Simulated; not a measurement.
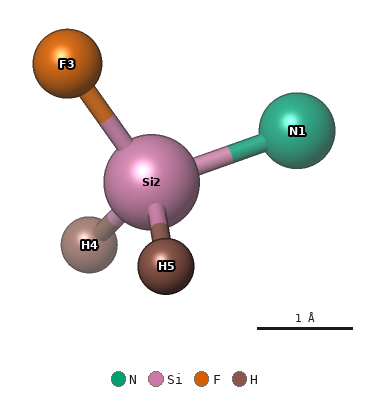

Figure 1. The structure as given in the input (ball-and-stick view, seen at a tilt; atoms are numbered from 1 in the order of the input).

# Geometry relaxation, with input and output: SiNH2F

System: SiNH2F.
Method: PBE0/def2-SVP, RKS.

Figures and captions count atoms from 1; the log counts them from 0 in places.

### Input file
```yaml
crystal:
  periodic: [false, false, false]
  atoms:
    - {symbol: N, position_ang: [-0.019000, -0.706200, 0.076100]}
    - {symbol: Si, position_ang: [0.212100, 0.968300, 0.188900]}
    - {symbol: F, position_ang: [-0.420200, 1.671000, -1.091000]}
    - {symbol: H, position_ang: [-0.490300, 1.470300, 1.384800]}
    - {symbol: H, position_ang: [1.659300, 1.253600, 0.203700]}
basis:
  gaussian: {orbitals: def2-SVP}
hamiltonian: {xc: pbe0}
relax: {}
```

Launch command:
```bash
dft run in.yaml --threads 1 --pin off --max-ram 3480MiB --events-out events.jsonl --progress --plain --runs-dir runs
```

### Output
```
The last accepted step is kept in runs//last_step.txt (removed where the run ends without a failure and the disk answers)
Functional definition: PBE0
  name "PBE0"
  parameter a = 0.25
  parameter kappa = 0.804
  parameter beta = 0.06672455060314922
  exchange = (1 - a)*pbe_x(kappa = kappa, mu = beta*pi^2/3) + a*exact_x
  correlation = pbe_c(beta = beta)
573 factors; integrals over basis functions are off by at most 5.9e-4 eV
mean field evaluation 1: about -12097.0559 eV, gradient 3.6e1 eV
mean field evaluation 2: about -12093.3432 eV, gradient 5.5e1 eV
mean field evaluation 4: about -12099.6760 eV, gradient 1.6e0 eV
mean field evaluation 8: about -12099.6833 eV, gradient 1.0e-2 eV
mean field evaluation 16: about -12099.6833 eV, gradient 6.7e-5 eV
mean field -12099.68329921 eV, -444.6551597860 hartree, gradient 2.4e-6 eV, S^2 0.000000; 2 other end points of the search recorded, 0 dependent functions left out
the calculation of the forces begins
reference -12099.68331742 eV, -444.6551604552 hartree; 16, 16 occupied and 40, 40 virtual orbitals, 573 factors
relax step   1: F+E_penalty+E_count = -12099.68329921 eV  Δ(F+E_penalty+E_count) = +0.000e0 eV  max|allowed force component| = 1.305e0 eV/Å  Δτ_max = 0.0000 Å  (71 SCF iters, accepted)
these checks for a lower state are left out or cut short: starts, cluster_reference, orbital_swaps, neighbouring_geometries, increment
573 factors; integrals over basis functions are off by at most 6.6e-4 eV
mean field evaluation 32: about -12099.8062 eV, gradient 5.2e-2 eV
mean field -12099.80620834 eV, -444.6596766135 hartree, gradient 4.4e-5 eV, S^2 0.000000; 0 other end points of the search recorded, 0 dependent functions left out
[... from here on the field's lines of each further geometry are left out, up to the last ...]
relax step   2: F+E_penalty+E_count = -12099.80620834 eV  Δ(F+E_penalty+E_count) = -1.229e-1 eV  max|allowed force component| = 5.920e-1 eV/Å  Δτ_max = 0.0632 Å  (26 SCF iters, accepted)
relax step   3: F+E_penalty+E_count = -12099.84240820 eV  Δ(F+E_penalty+E_count) = -3.620e-2 eV  max|allowed force component| = 4.576e-1 eV/Å  Δτ_max = 0.1675 Å  (35 SCF iters, accepted)
relax step   4: F+E_penalty+E_count = -12099.86306748 eV  Δ(F+E_penalty+E_count) = -2.066e-2 eV  max|allowed force component| = 1.096e-1 eV/Å  Δτ_max = 0.0567 Å  (34 SCF iters, accepted)
relax step   5: F+E_penalty+E_count = -12099.86609813 eV  Δ(F+E_penalty+E_count) = -3.031e-3 eV  max|allowed force component| = 7.847e-2 eV/Å  Δτ_max = 0.0231 Å  (33 SCF iters, accepted)
relax step   6: F+E_penalty+E_count = -12099.88682077 eV  Δ(F+E_penalty+E_count) = -2.072e-2 eV  max|allowed force component| = 4.475e-1 eV/Å  Δτ_max = 0.0789 Å  (36 SCF iters, accepted)
relax step   7: F+E_penalty+E_count = -12099.95773327 eV  Δ(F+E_penalty+E_count) = -7.091e-2 eV  max|allowed force component| = 5.324e-1 eV/Å  Δτ_max = 0.1169 Å  (38 SCF iters, accepted)
relax step   8: F+E_penalty+E_count = -12100.24689516 eV  Δ(F+E_penalty+E_count) = -2.892e-1 eV  max|allowed force component| = 1.826e0 eV/Å  Δτ_max = 0.1950 Å  (37 SCF iters, accepted)
relax step   9: F+E_penalty+E_count = -12100.89652361 eV  Δ(F+E_penalty+E_count) = -6.496e-1 eV  max|allowed force component| = 3.024e0 eV/Å  Δτ_max = 0.1941 Å  (31 SCF iters, accepted)
relax step  10: F+E_penalty+E_count = -12101.97503354 eV  Δ(F+E_penalty+E_count) = -1.079e0 eV  max|allowed force component| = 3.641e0 eV/Å  Δτ_max = 0.1945 Å  (29 SCF iters, accepted)
relax step  11: F+E_penalty+E_count = -12102.22473064 eV  Δ(F+E_penalty+E_count) = -2.497e-1 eV  max|allowed force component| = 6.120e0 eV/Å  Δτ_max = 0.1997 Å  (29 SCF iters, accepted)
relax step  12: F+E_penalty+E_count = -12102.87505079 eV  Δ(F+E_penalty+E_count) = -6.503e-1 eV  max|allowed force component| = 2.409e0 eV/Å  Δτ_max = 0.1917 Å  (28 SCF iters, accepted)
relax step  13: F+E_penalty+E_count = -12103.22397136 eV  Δ(F+E_penalty+E_count) = -3.489e-1 eV  max|allowed force component| = 2.241e0 eV/Å  Δτ_max = 0.1949 Å  (28 SCF iters, accepted)
relax step  14: F+E_penalty+E_count = -12103.40816280 eV  Δ(F+E_penalty+E_count) = -1.842e-1 eV  max|allowed force component| = 4.089e0 eV/Å  Δτ_max = 0.1953 Å  (29 SCF iters, accepted)
relax step  15: F+E_penalty+E_count = -12103.72925211 eV  Δ(F+E_penalty+E_count) = -3.211e-1 eV  max|allowed force component| = 1.032e0 eV/Å  Δτ_max = 0.1840 Å  (28 SCF iters, accepted)
relax step  16: F+E_penalty+E_count = -12103.75080452 eV  Δ(F+E_penalty+E_count) = -2.155e-2 eV  max|allowed force component| = 3.118e-1 eV/Å  Δτ_max = 0.0707 Å  (24 SCF iters, accepted)
relax step  17: F+E_penalty+E_count = -12103.75702061 eV  Δ(F+E_penalty+E_count) = -6.216e-3 eV  max|allowed force component| = 2.098e-1 eV/Å  Δτ_max = 0.0291 Å  (24 SCF iters, accepted)
relax step  18: F+E_penalty+E_count = -12103.75827128 eV  Δ(F+E_penalty+E_count) = -1.251e-3 eV  max|allowed force component| = 8.607e-2 eV/Å  Δτ_max = 0.0049 Å  (24 SCF iters, accepted)
relax step  19: F+E_penalty+E_count = -12103.75902875 eV  Δ(F+E_penalty+E_count) = -7.575e-4 eV  max|allowed force component| = 3.567e-2 eV/Å  Δτ_max = 0.0146 Å  (23 SCF iters, accepted)
relax step  20: F+E_penalty+E_count = -12103.75915968 eV  Δ(F+E_penalty+E_count) = -1.309e-4 eV  max|allowed force component| = 1.570e-2 eV/Å  Δτ_max = 0.0108 Å  (24 SCF iters, accepted)
the calculation of the forces begins
reference -12103.75920271 eV, -444.8049464771 hartree; 16, 16 occupied and 40, 40 virtual orbitals, 575 factors
relax step  21: F+E_penalty+E_count = -12103.75918298 eV  Δ(F+E_penalty+E_count) = -2.330e-5 eV  max|allowed force component| = 9.046e-4 eV/Å  Δτ_max = 0.0021 Å  (18 SCF iters, accepted)
575 factors; integrals over basis functions are off by at most 1.0e-3 eV
mean field evaluation 160: about -12103.7592 eV, gradient 4.4e-2 eV
```

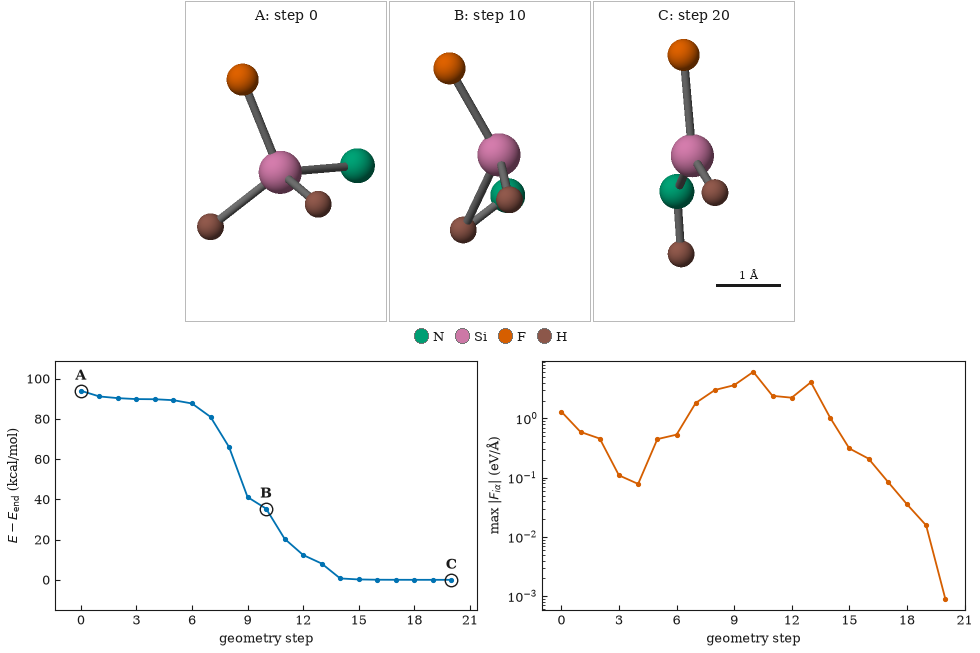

Figure 2. Frames of the relaxation (ball-and-stick view, seen at a tilt) above the curves, on which the letters mark them (the first geometry is step 0 here and step 1 in the log).

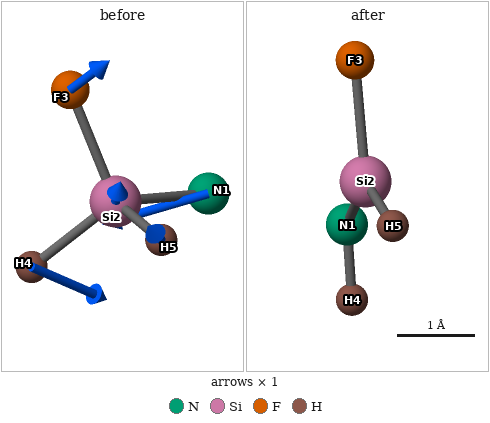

Figure 3. Before (left) and after (right) the relaxation, at one scale (ball-and-stick view, seen at a tilt). The blue arrows give the displacements, at true length. The atom that moves furthest after the best rigid fit is N1 (1.44 Å). By element the largest moves are N 1.44 Å, H 1.41 Å, F 0.70 Å, Si 0.39 Å. Among the contacts that change: N1–H4 2.583 → 1.015 Å, Si2–H4 1.475 → 2.312 Å, N1–Si2 1.694 → 1.581 Å, Si2–F3 1.591 → 1.608 Å. New bonds form: N1–H4 (2.58 → 1.01 Å). Bonds break: Si2–H4 (1.47 → 2.31 Å). Among the angles that change: N1–Si2–H5 109.0° → 136.0°, N1–Si2–F3 109.2° → 119.3°, F3–Si2–H5 108.2° → 104.7°. The energy falls by 94.0 kcal/mol in 20 geometry steps. The largest force component goes from 1.3 to 0.0009 eV/Å. (Atoms are counted from 1 in the order of the input.)

```
mean field -12103.75918298 eV, -444.8049457519 hartree, gradient 6.9e-5 eV, S^2 0.000000; 1 other end points of the search recorded, 0 dependent functions left out
the calculation of the forces begins
reference -12103.75920271 eV, -444.8049464771 hartree; 16, 16 occupied and 40, 40 virtual orbitals, 575 factors
Total energy: -12103.75920271 eV, -444.8049464771 hartree
Atom 0 at    -0.607009     0.256872     0.761750 Å, force    -0.000050     0.000905    -0.000403 eV/Å
Atom 1 at     0.354646     1.142234    -0.127899 Å, force     0.000146    -0.000129     0.000690 eV/Å
Atom 2 at    -0.117067     1.580358    -1.600966 Å, force    -0.000241    -0.000285    -0.000340 eV/Å
Atom 3 at    -0.389820    -0.062976     1.699708 Å, force     0.000284    -0.000442    -0.000093 eV/Å
Atom 4 at     1.701151     1.740511     0.029907 Å, force    -0.000139    -0.000049     0.000146 eV/Å
Dipole moment:     0.502575     0.141656     0.238021 e Å
```

### Trajectory as extended XYZ (Å, eV, eV/Å), 21 frames, from step=1 to step=21
```
5
Properties=species:S:1:pos:R:3:forces:R:3 step=1 energy=-12099.68330
N    -0.0190   -0.7062    0.0761    0.1743  -1.3050   0.5576
Si    0.2121    0.9683    0.1889   -0.0065   0.3371  -0.0800
F    -0.4202    1.6710   -1.0910   -0.3709   1.1286  -0.8823
H    -0.4903    1.4703    1.3848   -0.2119  -0.0484   0.3754
H     1.6593    1.2536    0.2037    0.4150  -0.1123   0.0293
5
Properties=species:S:1:pos:R:3:forces:R:3 step=2 energy=-12099.80621
N     0.0083   -0.7243    0.1292    0.1531  -0.3535   0.3443
Si    0.1991    0.9803    0.1630   -0.0400  -0.1195  -0.0536
F    -0.4263    1.7299   -1.1130   -0.1189   0.5920  -0.3251
H    -0.5087    1.4453    1.3901   -0.0898  -0.0502   0.0684
H     1.6695    1.2257    0.1933    0.0956  -0.0688  -0.0340
5
Properties=species:S:1:pos:R:3:forces:R:3 step=3 energy=-12099.84241
N     0.0853   -0.7185    0.2778   -0.1196  -0.3155  -0.1168
Si    0.1635    0.9622    0.0967    0.3359   0.4448   0.4576
F    -0.4062    1.8778   -1.1043   -0.1109  -0.0717  -0.1888
H    -0.5547    1.3755    1.3522   -0.0547  -0.0395  -0.0682
H     1.6540    1.1600    0.1400   -0.0507  -0.0182  -0.0838
5
Properties=species:S:1:pos:R:3:forces:R:3 step=4 energy=-12099.86307
N     0.0606   -0.7185    0.2404   -0.0119  -0.0100   0.0357
Si    0.1915    0.9852    0.1403   -0.0190  -0.0430  -0.1096
F    -0.4088    1.8344   -1.1026    0.0110   0.0221   0.0152
H    -0.5798    1.3853    1.3623    0.0524  -0.0046   0.0106
H     1.6784    1.1706    0.1221   -0.0324   0.0356   0.0482
5
Properties=species:S:1:pos:R:3:forces:R:3 step=5 energy=-12099.86610
N     0.0471   -0.7236    0.2427   -0.0527   0.0113   0.0342
Si    0.1913    0.9783    0.1287    0.0785  -0.0046  -0.0623
F    -0.4111    1.8343   -1.1078    0.0086  -0.0031   0.0015
H    -0.5590    1.3811    1.3612   -0.0201  -0.0408   0.0336
H     1.6736    1.1869    0.1377   -0.0142   0.0372  -0.0071
5
Properties=species:S:1:pos:R:3:forces:R:3 step=6 energy=-12099.88682
N    -0.0249   -0.7303    0.2743   -0.1880   0.3725   0.0723
Si    0.2093    0.9604    0.0891    0.4475  -0.1248  -0.0567
F    -0.4119    1.8365   -1.1239    0.0328  -0.0878   0.0031
H    -0.5048    1.3323    1.3530   -0.1963  -0.2349   0.1304
H     1.6742    1.2581    0.1700   -0.0959   0.0751  -0.1491
5
Properties=species:S:1:pos:R:3:forces:R:3 step=7 energy=-12099.95773
N    -0.1283   -0.6839    0.2775   -0.2869   0.0576   0.4719
Si    0.2392    0.9532    0.0705    0.2596   0.3686  -0.3044
F    -0.3803    1.7863   -1.1801    0.0599  -0.0098   0.2888
H    -0.4517    1.2476    1.4137   -0.1091  -0.5324  -0.3450
H     1.6630    1.3537    0.1809    0.0765   0.1161  -0.1113
5
Properties=species:S:1:pos:R:3:forces:R:3 step=8 energy=-12100.24690
N    -0.2739   -0.6158    0.3880    0.3025   1.8263   0.5474
Si    0.3057    0.9343   -0.0033   -0.3258  -0.5881  -0.1730
F    -0.3669    1.7910   -1.2147    0.2920  -0.0944   0.3784
H    -0.4059    1.0684    1.4050   -0.1186  -1.0790  -0.5637
H     1.6828    1.4790    0.1875   -0.1501  -0.0648  -0.1891
5
Properties=species:S:1:pos:R:3:forces:R:3 step=9 energy=-12100.89652
N    -0.3548   -0.4940    0.5126    0.6009   3.0240   0.9476
Si    0.3404    0.9172   -0.0723   -0.4028  -0.7368  -0.0720
F    -0.3366    1.8071   -1.2489    0.2938  -0.0667   0.1961
H    -0.3880    0.8752    1.4009   -0.2070  -2.0664  -0.8990
H     1.6809    1.5515    0.1702   -0.2848  -0.1542  -0.1727
5
Properties=species:S:1:pos:R:3:forces:R:3 step=10 energy=-12101.97503
N    -0.4027   -0.3516    0.6361    0.8624   3.6406   1.0145
Si    0.3683    0.8969   -0.1437   -0.6647  -0.4868   0.3177
F    -0.3126    1.8274   -1.2781    0.3291  -0.1589  -0.1528
H    -0.3786    0.6864    1.3988   -0.3221  -2.8070  -0.9544
H     1.6674    1.5980    0.1494   -0.2046  -0.1878  -0.2251
5
Properties=species:S:1:pos:R:3:forces:R:3 step=11 energy=-12102.22473
N    -0.3988   -0.1815    0.7406    0.3644  -3.9246  -5.4712
Si    0.3692    0.9154   -0.1684   -0.3779   0.1434   0.2741
F    -0.2944    1.8349   -1.3070    0.2980  -0.1951  -0.5705
H    -0.3993    0.5061    1.3644   -0.3951   3.9656   6.1202
H     1.6651    1.5822    0.1329    0.1106   0.0108  -0.3526
5
Properties=species:S:1:pos:R:3:forces:R:3 step=12 energy=-12102.87505
N    -0.4175   -0.1705    0.6535   -0.6922   0.9653   1.5999
Si    0.3019    1.0459   -0.0735    0.6176   0.9786  -2.4088
F    -0.2346    1.7835   -1.4429    0.5298  -0.5008   0.7924
H    -0.4151    0.4457    1.5456   -0.0806  -1.6704  -0.0642
H     1.7072    1.5525    0.0798   -0.3746   0.2273   0.0807
5
Properties=species:S:1:pos:R:3:forces:R:3 step=13 energy=-12103.22397
N    -0.4983   -0.0985    0.6654    0.4258   2.2407   1.4012
Si    0.3183    1.0733   -0.1252   -0.6061  -0.2875  -0.4996
F    -0.1821    1.7517   -1.5304    0.4295  -0.6183   0.6728
H    -0.3894    0.3048    1.6778   -0.0054  -1.4490  -1.5943
H     1.6933    1.6257    0.0749   -0.2437   0.1141   0.0198
5
Properties=species:S:1:pos:R:3:forces:R:3 step=14 energy=-12103.40816
N    -0.5399    0.0856    0.6693   -1.2346  -0.9932   4.0895
Si    0.2918    1.1437   -0.0949    1.3678   1.8511  -2.9255
F    -0.1173    1.6845   -1.6031    0.2411  -0.5536   1.2722
H    -0.3810    0.1242    1.7517   -0.3380  -0.5491  -2.6036
H     1.6885    1.6189    0.0395   -0.0364   0.2449   0.1675
5
Properties=species:S:1:pos:R:3:forces:R:3 step=15 energy=-12103.72925
N    -0.6109    0.2347    0.7503    0.2911  -0.0462   0.7204
Si    0.3428    1.1407   -0.1448   -0.4785  -0.1368  -0.1947
F    -0.1149    1.6065   -1.6326    0.1699  -0.2245   0.5864
H    -0.3568   -0.0306    1.7247   -0.2123   0.2445  -1.0319
H     1.6817    1.7057    0.0649    0.2298   0.1630  -0.0802
5
Properties=species:S:1:pos:R:3:forces:R:3 step=16 energy=-12103.75080
N    -0.6315    0.2457    0.7558    0.2824   0.0996   0.1105
Si    0.3561    1.1376   -0.1145   -0.0834   0.0926  -0.3118
F    -0.1145    1.5794   -1.5971    0.0866  -0.0804   0.2709
H    -0.3820   -0.0560    1.6979   -0.0678   0.0257  -0.1413
H     1.7138    1.7505    0.0205   -0.2178  -0.1375   0.0718
5
Properties=species:S:1:pos:R:3:forces:R:3 step=17 energy=-12103.75702
N    -0.6239    0.2544    0.7552    0.1375  -0.0208   0.1702
Si    0.3506    1.1393   -0.1294   -0.0006  -0.0829   0.2098
F    -0.1147    1.5785   -1.5975   -0.0494   0.0693  -0.2087
H    -0.3679   -0.0511    1.6944   -0.0758   0.0457  -0.1710
H     1.6977    1.7359    0.0398   -0.0117  -0.0113  -0.0003
5
Properties=species:S:1:pos:R:3:forces:R:3 step=18 energy=-12103.75827
N    -0.6209    0.2519    0.7569    0.0861   0.0309   0.0362
Si    0.3486    1.1414   -0.1277   -0.0248  -0.0509   0.0453
F    -0.1148    1.5808   -1.6018   -0.0075   0.0168  -0.0329
H    -0.3685   -0.0504    1.6947   -0.0411   0.0024  -0.0463
H     1.6976    1.7332    0.0405   -0.0127   0.0008  -0.0023
5
Properties=species:S:1:pos:R:3:forces:R:3 step=19 energy=-12103.75903
N    -0.6125    0.2546    0.7596    0.0357   0.0244  -0.0096
Si    0.3528    1.1412   -0.1283   -0.0290  -0.0205   0.0170
F    -0.1169    1.5809   -1.6014    0.0048   0.0016  -0.0015
H    -0.3811   -0.0571    1.6976   -0.0104  -0.0067  -0.0016
H     1.6996    1.7375    0.0349   -0.0011   0.0012  -0.0043
5
Properties=species:S:1:pos:R:3:forces:R:3 step=20 energy=-12103.75916
N    -0.6069    0.2568    0.7616    0.0007  -0.0002   0.0106
Si    0.3539    1.1441   -0.1271    0.0023  -0.0157  -0.0061
F    -0.1168    1.5796   -1.6012   -0.0017   0.0048   0.0014
H    -0.3896   -0.0634    1.6996   -0.0027   0.0048  -0.0082
H     1.7013    1.7399    0.0297    0.0014   0.0062   0.0024
5
Properties=species:S:1:pos:R:3:forces:R:3 step=21 energy=-12103.75918
N    -0.6070    0.2569    0.7618   -0.0001   0.0009  -0.0004
Si    0.3546    1.1422   -0.1279    0.0001  -0.0001   0.0007
F    -0.1171    1.5804   -1.6010   -0.0002  -0.0003  -0.0003
H    -0.3898   -0.0630    1.6997    0.0003  -0.0004  -0.0001
H     1.7012    1.7405    0.0299   -0.0001   0.0000   0.0001
```

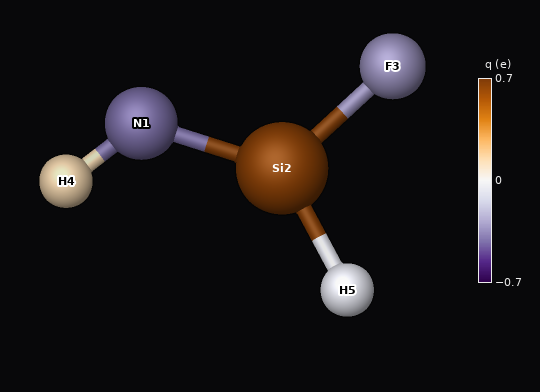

Figure 4. Mulliken charges, as the colour of each atom (ball-and-stick view, seen at a tilt; atoms are numbered from 1 in the order of the input). By element: N −0.41, Si +0.67, F −0.32 and H −0.07 to +0.14 e.

### Summary

| quantity | value |
| --- | --- |
| outcome | converged |
| total energy | −444.804946 hartree |
| basis functions | 56 |
| largest force | 0.001 eV/Å |
| SCF solution under orbital rotations | stable |
| dipole moment | 2.76 D |
| hardware | 1 thread of Arm Neoverse V2, 128 GiB of memory available, shared host |
| wall time | 30 s |
| peak memory | 0.12 GiB |
